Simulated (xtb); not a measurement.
Geometry relaxation, with input and output: C$_{2}$H$_{6}$In (part 4 of 4)

The same run, continued: C$_{2}$H$_{6}$In, multiplicity 2, SMILES [CH2][InH][CH3]; GFN2-xTB (xtb 6.7.1). 

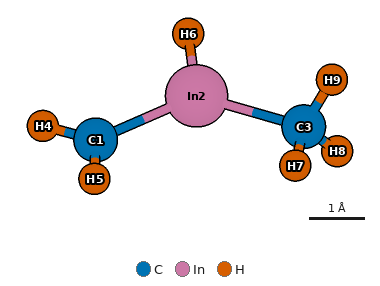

*The geometry at step 14 of the log (ball-and-stick view, seen at a tilt; atoms are numbered from 1 in the order of the input).*

## Trajectory as extended XYZ, continued
```
9
Properties=species:S:1:pos:R:3 step=12 energy=-228.58380
C    -0.4428    0.4491   -2.0324
In    0.7105    0.0396   -0.2434
C    -0.2129   -0.3746    1.7305
H    -0.0146    0.6418   -3.0077
H    -1.5264    0.4727   -2.0153
H     2.4384    0.0544   -0.4523
H    -1.2957   -0.3186    1.6153
H     0.0598   -1.3688    2.0839
H     0.1080    0.3578    2.4709
9
Properties=species:S:1:pos:R:3 step=13 energy=-228.58380
C    -0.4428    0.4492   -2.0326
In    0.7101    0.0393   -0.2434
C    -0.2130   -0.3746    1.7307
H    -0.0142    0.6425   -3.0076
H    -1.5264    0.4727   -2.0158
H     2.4380    0.0535   -0.4526
H    -1.2957   -0.3186    1.6159
H     0.0597   -1.3688    2.0843
H     0.1084    0.3581    2.4707
9
Properties=species:S:1:pos:R:3 step=14 energy=-228.58381
C    -0.4429    0.4494   -2.0329
In    0.7096    0.0375   -0.2437
C    -0.2130   -0.3743    1.7311
H    -0.0134    0.6459   -3.0069
H    -1.5265    0.4728   -2.0170
H     2.4374    0.0492   -0.4537
H    -1.2957   -0.3182    1.6172
H     0.0595   -1.3682    2.0856
H     0.1092    0.3592    2.4699
9
Properties=species:S:1:pos:R:3 step=15 energy=-228.58381
C    -0.4429    0.4499   -2.0332
In    0.7088    0.0359   -0.2440
C    -0.2130   -0.3740    1.7316
H    -0.0125    0.6494   -3.0063
H    -1.5265    0.4726   -2.0184
H     2.4364    0.0445   -0.4548
H    -1.2957   -0.3177    1.6185
H     0.0595   -1.3675    2.0871
H     0.1100    0.3604    2.4692
9
Properties=species:S:1:pos:R:3 step=16 energy=-228.58381
C    -0.4429    0.4503   -2.0335
In    0.7082    0.0349   -0.2443
C    -0.2129   -0.3738    1.7319
H    -0.0120    0.6516   -3.0059
H    -1.5266    0.4724   -2.0195
H     2.4358    0.0413   -0.4552
H    -1.2958   -0.3175    1.6194
H     0.0599   -1.3670    2.0878
H     0.1104    0.3610    2.4690
```

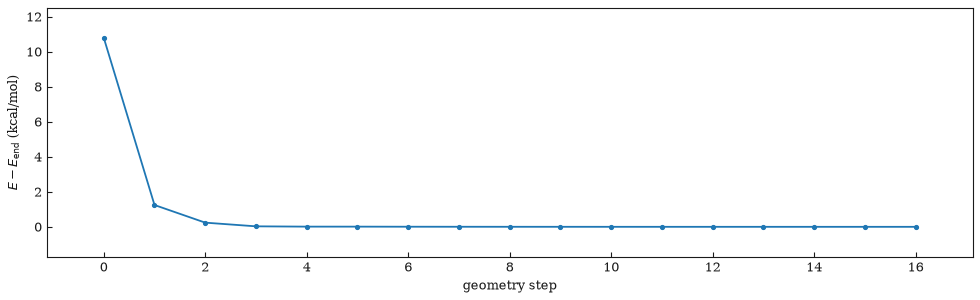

*Progress of the relaxation, step by step (steps are counted from 0).*

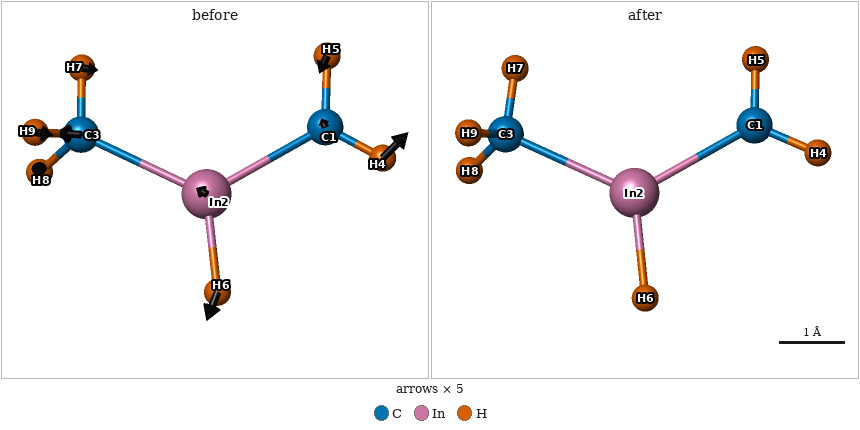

*Before (left) and after (right) the relaxation, at one scale (ball-and-stick view, seen at a tilt). The black arrows give the displacements, magnified 5 times.*

The largest move after the best rigid fit is that of H4, 0.11 Å. Largest moves by element: H 0.11 Å, C 0.09 Å, In 0.04 Å. Among the contacts that change: In2–H6 1.626 → 1.740 Å, C3–H8 1.200 → 1.090 Å, C1–H5 1.162 → 1.084 Å, C3–H9 1.155 → 1.090 Å. Among the angles that change: In2–C3–H7 115.9° → 108.1°, H7–C3–H8 102.6° → 109.2°, In2–C3–H9 116.9° → 110.8°. The energy falls by 10.8 kcal/mol in 16 geometry steps. (Atoms are counted from 1 in the order of the input.)

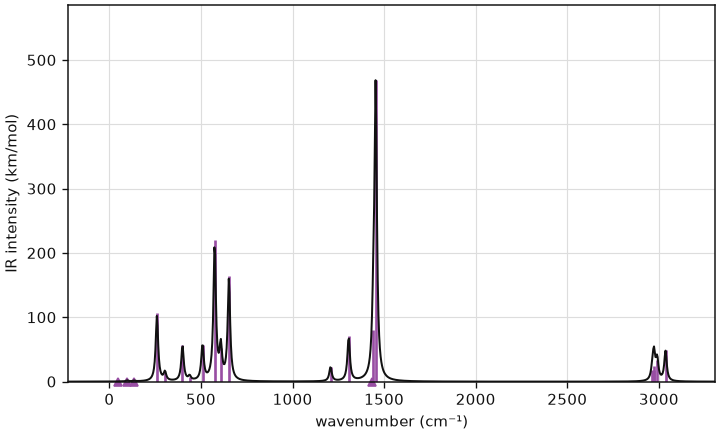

*Harmonic infrared spectrum, unscaled: sticks (degenerate modes added up, dark ones marked on the axis) with a Lorentzian envelope of 16 cm⁻¹ full width, scaled to the tallest stick.*

21 modes from 47 to 3036 cm⁻¹, none imaginary. The strongest line is at 1454 cm⁻¹ (469 km/mol).

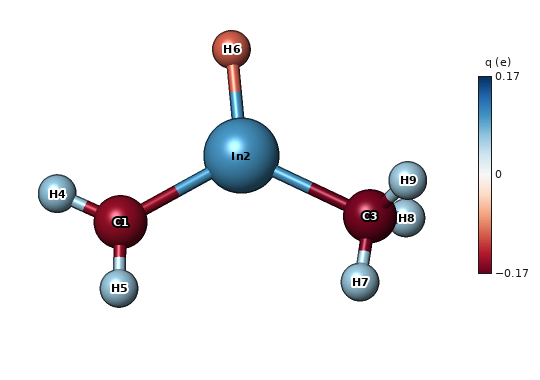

*Mulliken charges, as the colour of each atom (ball-and-stick view, seen at a tilt; atoms are numbered from 1 in the order of the input).*

By element: C −0.16 to −0.15, In +0.10 and H −0.10 to +0.07 e.

The run was set up as follows.

## Input (input.xyz)
```
9

C     -0.41549000     0.44192000    -2.04767000
In     0.73188000     0.06324000    -0.27209000
C     -0.19737000    -0.32954000     1.65653000
H      0.06093000     0.59530000    -2.93796000
H     -1.57714000     0.48168000    -2.04191000
H      2.34434000     0.09498000    -0.47654000
H     -1.30132000    -0.34298000     1.66704000
H      0.08255000    -1.41928000     2.07336000
H      0.09582000     0.36802000     2.52885000
```

## File .CHRG
```
0
```

## File .UHF
```
1
```

Launched with:
```bash
xtb input.xyz --gfn 2 --ohess vtight | tee input.out
```

## Summary

| quantity | value |
| --- | --- |
| outcome | converged |
| electrons treated | 17 |
| total energy | −8.400300 hartree |
| dispersion energy | −0.003434 hartree |
| basis functions | 24 |
| zero-point energy | 0.058792 hartree |
| dipole moment | 1.48 D |
| wavenumbers, lowest and highest | 47 and 3036 cm⁻¹ |
| hardware | 1 thread of Intel Xeon @ 2.50GHz (Skylake/Cascade Lake), 189 GiB of memory available, shared host |
| wall time | 0.55 s |
| peak memory | 0.072 GiB |

Settings noted for this run: method = gfn2-xtb; task = optfreq; opt_level = vtight; x = {}; partner = base. Also noted for this run: no spin polarisation: high-spin states lie too high.
